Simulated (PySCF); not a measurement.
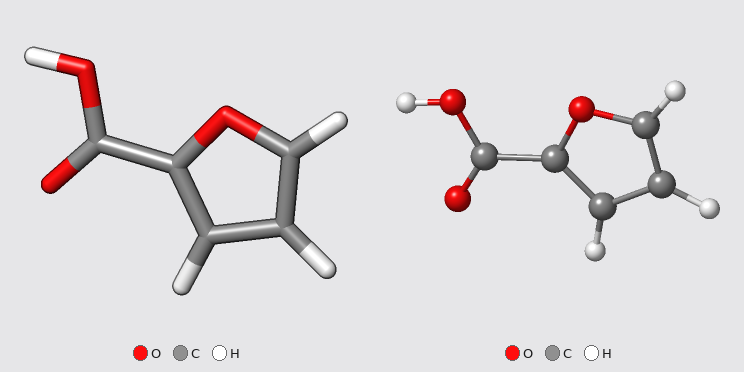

Both panels show the same species.

The computed structure is the end point of a GFN2-xTB optimisation. No frequency run is at hand to confirm it as a minimum.

What does the picture show?

The molecule is C₅H₄O₃. SMILES: `O=C(O)c1ccco1`. Independent rings (smallest set): 1 of 5 members, 1 of them aromatic. Among its groups: carboxylic acid. The point group is Cs. All atoms lie on one plane. Coordination: 5 C trigonal planar; 2 O bent.

The TDDFT CAM-B3LYP/def2-SVPD run behind this (12 atoms in its input) took 24 s of wall time on one thread (processor not recorded).
